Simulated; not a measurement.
# C5H9Cl (SMILES C=CC(C)CCl): what the fields show

Input file:

```
crystal:
  periodic: [false, false, false]
  atoms:
    - { symbol: C, position_ang: [2.1964, 0.0884, 0.5474] }
    - { symbol: C, position_ang: [1.1108, -0.2676, -0.1518] }
    - { symbol: C, position_ang: [-0.2928, 0.1963, 0.1712] }
    - { symbol: C, position_ang: [-0.825, 1.0265, -1.0004] }
    - { symbol: C, position_ang: [-1.2439, -0.9784, 0.4476] }
    - { symbol: Cl, position_ang: [-0.8229, -1.8419, 1.9509] }
    - { symbol: H, position_ang: [2.1315, 0.7434, 1.4109] }
    - { symbol: H, position_ang: [3.1802, -0.2793, 0.2721] }
    - { symbol: H, position_ang: [1.2343, -0.9328, -1.0049] }
    - { symbol: H, position_ang: [-0.2745, 0.8481, 1.0549] }
    - { symbol: H, position_ang: [-0.8951, 0.4303, -1.9175] }
    - { symbol: H, position_ang: [-0.1729, 1.8834, -1.204] }
    - { symbol: H, position_ang: [-1.8239, 1.4165, -0.7762] }
    - { symbol: H, position_ang: [-2.2724, -0.6232, 0.5676] }
    - { symbol: H, position_ang: [-1.23, -1.7096, -0.3677] }
basis:
  gaussian:
    orbitals: def2-SVP
hamiltonian:
  xc: b3lyp
  dispersion: d4
output:
  orbitals: {}
  forces: true
```

Not at a stationary point (largest force 1.0 eV/Å).

Method: SCF B3LYP, Gaussian basis.

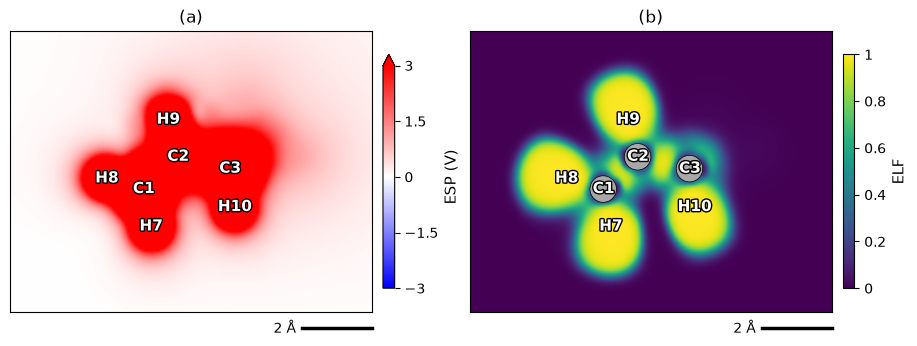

Figure 1. (a) electrostatic potential; (b) electron localisation function on the plane of atoms C2, C1 and H8. Grey discs cover the atomic cores in the ELF map.

What does the map show?

Answer. Atoms in the plane: C and H. C–C (1.34 Å): the ELF peaks at about 0.95 between the atoms: a multiple bond. C–H (1.09 Å): the ELF climbs to about 1 towards the hydrogen, as it does in any bond to H; an ordinary covalent bond to hydrogen. C–C (1.51 Å): the ELF peaks at about 0.95 between the atoms (localised, covalent bonding). The potential has no marked negative region in this plane.

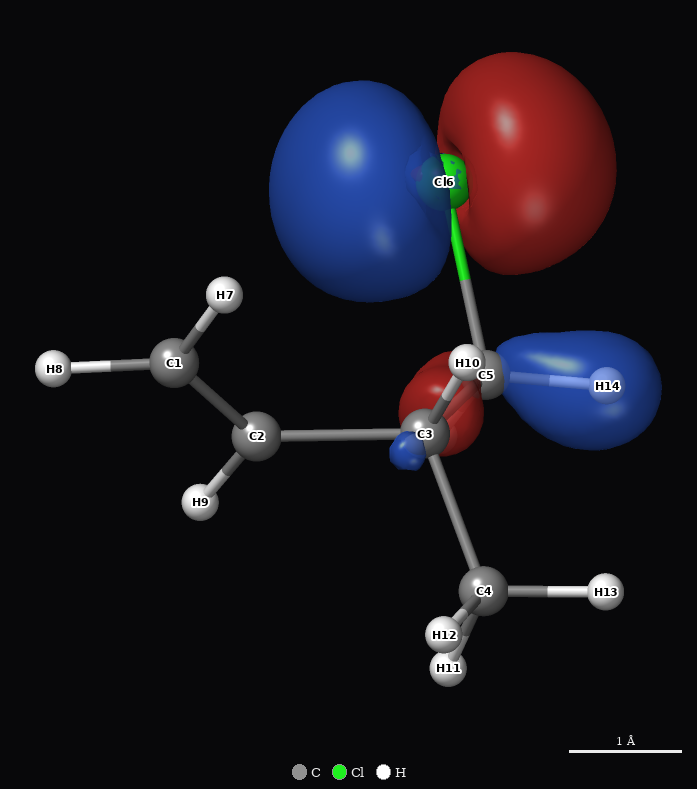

Figure 2. The HOMO−1 at ±0.15 Å⁻³ᐟ² (blue and red are the two phases), seen at a tilt.

Where does this orbital lie, and at what energy?

Answer. Its weight (Hirshfeld) is mainly on Cl6 (about 80 %) and C5 (about 10 %); largely a lone pair of Cl6. Its energy is −7.74 eV.

Cost: the run behind this (15 atoms in its input) took 7.9 s of wall time on one thread of Arm Neoverse V1. The host was shared with other jobs. The program was a development build.
